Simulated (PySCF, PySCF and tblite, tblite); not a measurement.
# C8H10O2S: conformers and averaged spectra

Aim: find the conformers of C8H10O2S (`CCS(=O)(=O)c1ccccc1`), weigh them, and average their properties.

Programs: PySCF 2.14.0 with density-fitted response routines of our own, and tblite 0.8.0. All values are computed, except where a source is named. Atoms count from 0 throughout.

### 1 The starting structure

21 atoms, charge 0, multiplicity 1; geometry from: MMFF94s geometry.

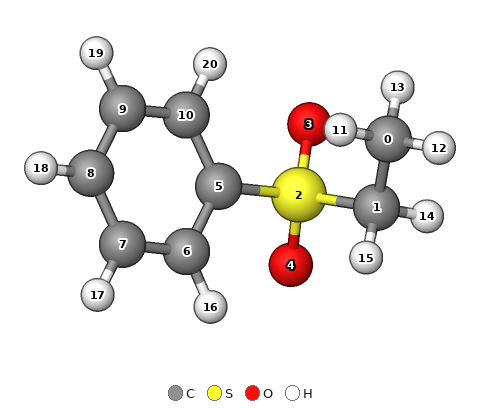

The starting geometry (carbon grey, sulfur yellow, oxygen red, hydrogen white), atoms numbered.

### 2 GFN2-xTB relaxation, conformer 1

Job settings and geometry (Å):

```
{"job": {"xc": "GFN2-xTB", "basis": "xTB", "kind": "relax"}, "charge": 0, "multiplicity": 1}
C     -2.307200     0.202100     1.196900
C     -2.291400    -0.532200    -0.132500
S     -0.842300    -1.574500    -0.324400
O     -0.737400    -2.422100     0.827800
O     -0.905300    -2.145500    -1.652800
C      0.513200    -0.439400    -0.311400
C      0.807400     0.305400    -1.462300
C      1.890800     1.191800    -1.445600
C      2.675800     1.316400    -0.302600
C      2.384000     0.561900     0.839500
C      1.309600    -0.326500     0.833600
H     -1.485600     0.904500     1.283600
H     -3.249700     0.778200     1.298200
H     -2.255900    -0.487400     2.041500
H     -3.159300    -1.189200    -0.197100
H     -2.321400     0.162700    -0.952400
H      0.211500     0.191800    -2.357800
H      2.119000     1.761400    -2.339200
H      3.513900     2.009300    -0.296000
H      3.018000     0.661800     1.726300
H      1.103300    -0.913600     1.726400
```

Run with:

```sh
OMP_NUM_THREADS=1 python ens_run.py task.json out
```

The driver reads the study from task.json and runs its stages one after another.

The program printed:

```text
step      E/eV     max force
  0    -913.42869    1.354
  1    -913.48463    0.583
  2    -913.51049    0.322
  3    -913.52001    0.255
  4    -913.52397    0.136
  5    -913.52717    0.118
  6    -913.52888    0.106
  7    -913.53058    0.101
  8    -913.53175    0.069
  9    -913.53237    0.053
 10    -913.53274    0.050
 11    -913.53315    0.046
 12    -913.53371    0.059
 13    -913.53439    0.059
 14    -913.53506    0.051
 15    -913.53561    0.052
 16    -913.53607    0.047
 17    -913.53650    0.044
 18    -913.53697    0.051
 19    -913.53745    0.067
 20    -913.53787    0.057
 21    -913.53820    0.034
 22    -913.53820    0.034
 23    -913.53833    0.030
 24    -913.53855    0.030
 25    -913.53861    0.030
 26    -913.53870    0.023
 27    -913.53877    0.021
 28    -913.53882    0.023
 29    -913.53890    0.022
 30    -913.53898    0.029
 31    -913.53906    0.020
 32    -913.53912    0.018
 33    -913.53918    0.019
 34    -913.53925    0.026
 35    -913.53933    0.028
 36    -913.53942    0.022
 37    -913.53951    0.022
 38    -913.53959    0.020
 39    -913.53966    0.020
 40    -913.53972    0.018
 41    -913.53979    0.020
 42    -913.53985    0.023
 43    -913.53992    0.017
 44    -913.53997    0.017
 45    -913.54002    0.016
 46    -913.54006    0.015
 47    -913.54010    0.015
 48    -913.54015    0.019
 49    -913.54021    0.020
 50    -913.54027    0.020
 51    -913.54034    0.017
 52    -913.54039    0.017
 53    -913.54044    0.016
 54    -913.54048    0.013
 55    -913.54051    0.012
 56    -913.54054    0.010
 57    -913.54056    0.011
 58    -913.54058    0.011
 59    -913.54060    0.011
 60    -913.54062    0.011
 61    -913.54064    0.010
 62    -913.54066    0.012
 63    -913.54068    0.012
 64    -913.54069    0.009
 65    -913.54071    0.010
 66    -913.54073    0.010
 67    -913.54075    0.012
 68    -913.54077    0.012
 69    -913.54080    0.010
 70    -913.54082    0.011
 71    -913.54084    0.012
 72    -913.54086    0.010
 73    -913.54088    0.010
 74    -913.54090    0.012
 75    -913.54092    0.015
 76    -913.54094    0.012
 77    -913.54095    0.009
 78    -913.54096    0.007
 79    -913.54097    0.009
 80    -913.54098    0.011
 81    -913.54099    0.011
 82    -913.54100    0.011
 83    -913.54101    0.009
 84    -913.54103    0.012
 85    -913.54104    0.012
 86    -913.54105    0.010
 87    -913.54106    0.008
 88    -913.54107    0.009
 89    -913.54109    0.013
 90    -913.54110    0.011
 91    -913.54112    0.008
 92    -913.54113    0.007
 93    -913.54114    0.011
 94    -913.54115    0.013
 95    -913.54116    0.009
 96    -913.54116    0.004
 97    -913.54116    0.004
```

Hardware: 1 thread of Arm Neoverse V2, shared host.

Relaxing gained 0.112 eV and moved the atoms by 0.08 Å on average (rms).

**GFN2-xTB relaxation, conformer 2**

Job settings and geometry (Å):

```
{"job": {"xc": "GFN2-xTB", "basis": "xTB", "kind": "relax"}, "charge": 0, "multiplicity": 1}
C     -3.465600     0.176700    -0.032900
C     -1.998900     0.409900    -0.276700
S     -0.994200    -0.814700     0.584600
O     -1.157000    -0.605400     2.001800
O     -1.252000    -2.108800    -0.014600
C      0.651400    -0.336400     0.151800
C      1.351900     0.558700     0.972900
C      2.661000     0.925500     0.645800
C      3.262900     0.387100    -0.499300
C      2.559800    -0.513700    -1.303900
C      1.257100    -0.885300    -0.982500
H     -3.721800     0.236400     1.035200
H     -4.068200     0.936900    -0.550200
H     -3.780100    -0.808000    -0.393000
H     -1.767800     0.344400    -1.332400
H     -1.700300     1.392900     0.114400
H      0.894300     0.963700     1.879800
H      3.204700     1.606600     1.274900
H      4.276400     0.675700    -0.749500
H      3.049800    -0.932200    -2.182000
H      0.727800    -1.593200    -1.601500
```

The program printed:

```text
step      E/eV     max force
  0    -913.40292    1.381
  1    -913.46006    0.513
  2    -913.48185    0.321
  3    -913.49396    0.263
  4    -913.49766    0.149
  5    -913.50058    0.119
  6    -913.50296    0.105
  7    -913.50438    0.101
  8    -913.50554    0.066
  9    -913.50608    0.043
 10    -913.50645    0.043
 11    -913.50691    0.057
 12    -913.50764    0.067
 13    -913.50857    0.066
 14    -913.50950    0.062
 15    -913.51025    0.063
 16    -913.51085    0.051
 17    -913.51133    0.052
 18    -913.51170    0.045
 19    -913.51196    0.041
 20    -913.51215    0.037
 21    -913.51215    0.037
 22    -913.51223    0.022
 23    -913.51234    0.022
 24    -913.51238    0.018
 25    -913.51244    0.026
 26    -913.51248    0.019
 27    -913.51251    0.010
 28    -913.51254    0.014
 29    -913.51257    0.018
 30    -913.51259    0.010
 31    -913.51260    0.008
 32    -913.51261    0.009
 33    -913.51262    0.010
 34    -913.51263    0.007
 35    -913.51264    0.005
 36    -913.51264    0.006
 37    -913.51265    0.007
 38    -913.51265    0.006
 39    -913.51266    0.005
 40    -913.51266    0.007
 41    -913.51267    0.008
 42    -913.51268    0.005
 43    -913.51268    0.003
```

Hardware: 1 thread of Arm Neoverse V2, shared host.

Gain 0.110 eV; displacement 0.05 Å root mean square.

### 3 Shieldings, conformer 1: WP04/pcSseg-1 in water

Job settings and geometry (Å):

```
{"job": {"xc": "WP04", "basis": "pcSseg-1", "solvent": "water", "kind": "nmr", "pop": true}, "charge": 0, "multiplicity": 1}
C     -2.225890     0.208646     1.195712
C     -2.312401    -0.486987    -0.141930
S     -0.863105    -1.581981    -0.339297
O     -0.781414    -2.442220     0.810920
O     -0.938746    -2.194407    -1.639521
C      0.533050    -0.449737    -0.316098
C      0.818827     0.276934    -1.455520
C      1.873002     1.175132    -1.436388
C      2.623647     1.333270    -0.281233
C      2.331724     0.592700     0.853622
C      1.277372    -0.305948     0.837988
H     -1.373609     0.885017     1.221477
H     -3.128939     0.780707     1.397913
H     -2.100170    -0.537792     1.976499
H     -3.180530    -1.137054    -0.213497
H     -2.295907     0.198408    -0.984447
H      0.227150     0.114717    -2.342892
H      2.111130     1.748788    -2.319302
H      3.445558     2.033609    -0.267937
H      2.924680     0.714185     1.747386
H      1.025648    -0.909045     1.696073
```

The program printed:

```text
coarse grid: 18688 points
cycle   1  E = -873.3182085545  dE =  2.311e+00  |g| = 1.580e+00  |ddm| = 4.767e+00
cycle   2  E = -872.0781466339  dE =  1.240e+00  |g| = 2.972e+00  |ddm| = 4.221e+00
cycle   3  E = -873.7220982142  dE = -1.644e+00  |g| = 4.223e-01  |ddm| = 3.446e+00
cycle   4  E = -873.7609324230  dE = -3.883e-02  |g| = 1.681e-01  |ddm| = 5.653e-01
cycle   5  E = -873.7671613922  dE = -6.229e-03  |g| = 6.734e-02  |ddm| = 1.869e-01
cycle   6  E = -873.7682785088  dE = -1.117e-03  |g| = 1.529e-02  |ddm| = 6.549e-02
cycle   7  E = -873.7683360815  dE = -5.757e-05  |g| = 4.213e-03  |ddm| = 1.717e-02
cycle   8  E = -873.7683402086  dE = -4.127e-06  |g| = 6.250e-04  |ddm| = 4.362e-03
final grid: 177552 points
cycle   9  E = -873.8952390834  dE = -7.965e-05  |g| = 1.174e-02  |ddm| = 7.239e-02
cycle  10  E = -873.8951990921  dE =  3.999e-05  |g| = 1.814e-02  |ddm| = 2.734e-02
cycle  11  E = -873.8952696460  dE = -7.055e-05  |g| = 3.110e-03  |ddm| = 1.777e-02
cycle  12  E = -873.8952714862  dE = -1.840e-06  |g| = 4.070e-04  |ddm| = 2.627e-03
cycle  13  E = -873.8952715096  dE = -2.335e-08  |g| = 2.665e-04  |ddm| = 6.610e-04
cycle  14  E = -873.8952715280  dE = -1.846e-08  |g| = 6.345e-05  |ddm| = 3.004e-04
cycle  15  E = -873.8952715290  dE = -9.411e-10  |g| = 1.671e-05  |ddm| = 6.736e-05
converged SCF energy = -873.8952715290

GIAO shielding tensors (ppm)
atom      isotropic    diamagn.    paramagn.     s11        s22        s33       span
  0 C      162.719     252.455     -89.736    153.342    162.147    172.670     19.328
  1 C      111.776     258.702    -146.926     80.641     95.300    159.386     78.744
  2 S      159.236    1057.195    -897.959     15.030    168.646    294.031    279.001
  3 O      166.506     405.344    -238.838    132.636    152.584    214.297     81.661
  4 O      150.673     402.663    -251.990    111.456    139.150    201.412     89.956
  5 C       27.580     274.198    -246.618    -50.786     18.123    115.403    166.189
  6 C       42.086     252.632    -210.546    -60.038     17.372    168.923    228.961
  7 C       39.815     255.125    -215.310    -68.696     21.150    166.992    235.688
  8 C       34.762     254.180    -219.418    -77.571     13.667    168.189    245.760
  9 C       41.002     255.117    -214.115    -66.256     22.262    167.000    233.256
 10 C       41.006     252.660    -211.654    -63.028     16.015    170.033    233.061
 11 H       31.383      35.925      -4.542     26.143     32.588     35.418      9.276
 12 H       30.649      27.897       2.751     26.146     27.402     38.397     12.251
 13 H       30.593      32.040      -1.446     26.667     29.927     35.187      8.520
 14 H       28.647      27.812       0.835     24.994     27.911     33.035      8.042
 15 H       28.817      34.383      -5.566     25.440     28.443     32.568      7.129
 16 H       24.095      34.690     -10.594     19.935     22.647     29.705      9.770
 17 H       24.149      30.316      -6.167     20.570     24.572     27.306      6.736
 18 H       24.074      29.042      -4.968     20.755     24.493     26.973      6.218
 19 H       24.188      30.604      -6.416     20.519     24.639     27.406      6.887
 20 H       24.116      35.483     -11.367     20.129     22.450     29.770      9.641
```

It took 77 s on 1 thread of Arm Neoverse V2, shared host; peak memory 1.3 GiB.

In short: HOMO -8.87 eV, LUMO -3.15 eV; dipole 7.06 D.

Orbitals, density, ELF and potential are computed afterwards from the orbital file.

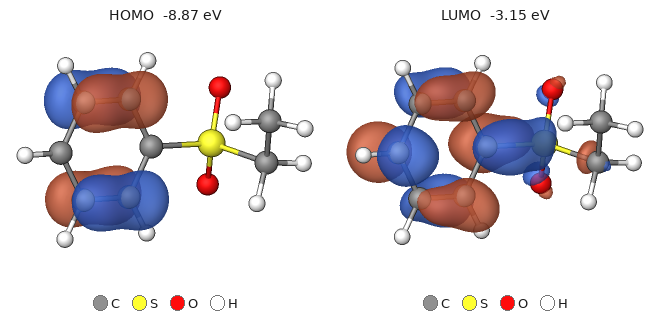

WP04/pcSseg-1 orbitals near the gap, drawn at the value that encloses 70 % of each; the two colours are the two signs.

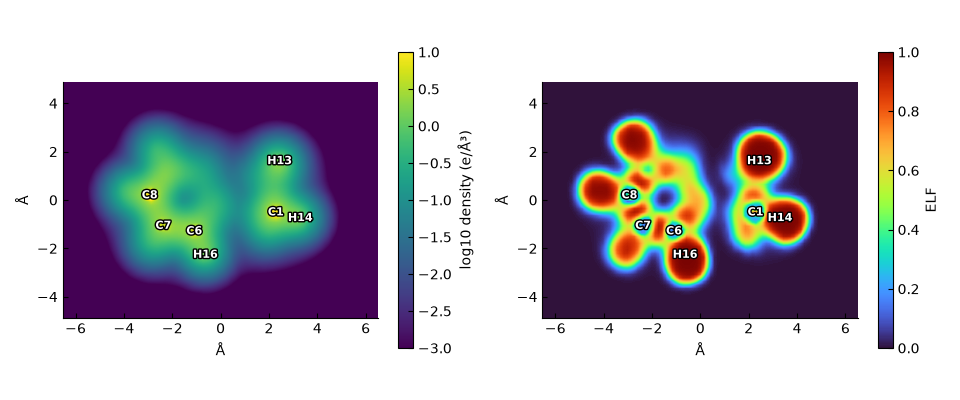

Density (left) and ELF (right) in a plane through or near 7 of the atoms.

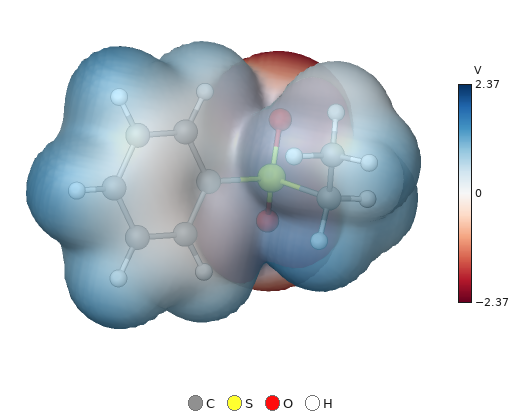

Electrostatic potential on the surface of density 0.002 e/bohr³; red is low, blue high. It runs from -2.37 V near O4 to 1.44 V near H15.

### 4 Single-point energy, conformer 1: B3LYP/def2-SVP in water

The job, as its differences from that of step 3:

```diff
@@ -1,2 +1,2 @@
-{"job": {"xc": "WP04", "basis": "pcSseg-1", "solvent": "water", "kind": "nmr", "pop": true}, "charge": 0, "multiplicity": 1}
+{"job": {"xc": "B3LYP", "basis": "def2-SVP", "solvent": "water", "kind": "sp"}, "charge": 0, "multiplicity": 1}
 C     -2.225890     0.208646     1.195712
```

The program printed:

```text
coarse grid: 18688 points
cycle   1  E = -858.5825162425  dE =  2.358e+00  |g| = 1.217e+00  |ddm| = 5.939e+00
cycle   2  E = -857.8689746475  dE =  7.135e-01  |g| = 2.282e+00  |ddm| = 3.715e+00
cycle   3  E = -858.8545937902  dE = -9.856e-01  |g| = 2.303e-01  |ddm| = 2.727e+00
cycle   4  E = -858.8668189990  dE = -1.223e-02  |g| = 9.400e-02  |ddm| = 3.666e-01
cycle   5  E = -858.8689250574  dE = -2.106e-03  |g| = 3.088e-02  |ddm| = 1.176e-01
cycle   6  E = -858.8691771735  dE = -2.521e-04  |g| = 6.201e-03  |ddm| = 3.578e-02
cycle   7  E = -858.8691871466  dE = -9.973e-06  |g| = 1.511e-03  |ddm| = 8.816e-03
final grid: 177552 points
cycle   8  E = -859.0026530610  dE = -5.190e-05  |g| = 7.255e-03  |ddm| = 6.494e-02
cycle   9  E = -859.0026421813  dE =  1.088e-05  |g| = 1.002e-02  |ddm| = 1.839e-02
cycle  10  E = -859.0026663777  dE = -2.420e-05  |g| = 1.428e-03  |ddm| = 1.119e-02
cycle  11  E = -859.0026667683  dE = -3.906e-07  |g| = 2.064e-04  |ddm| = 1.513e-03
cycle  12  E = -859.0026667743  dE = -5.987e-09  |g| = 1.215e-04  |ddm| = 3.645e-04
cycle  13  E = -859.0026667782  dE = -3.868e-09  |g| = 3.031e-05  |ddm| = 1.688e-04
cycle  14  E = -859.0026667784  dE = -2.337e-10  |g| = 6.883e-06  |ddm| = 3.916e-05
converged SCF energy = -859.0026667784
```

Run time: 26 s. Hardware: 1 thread of Arm Neoverse V2, shared host; peak memory 0.9 GiB.

In short: HOMO -7.46 eV, LUMO -1.09 eV; dipole 6.47 D.

(Part 1 of 2 ends here.)
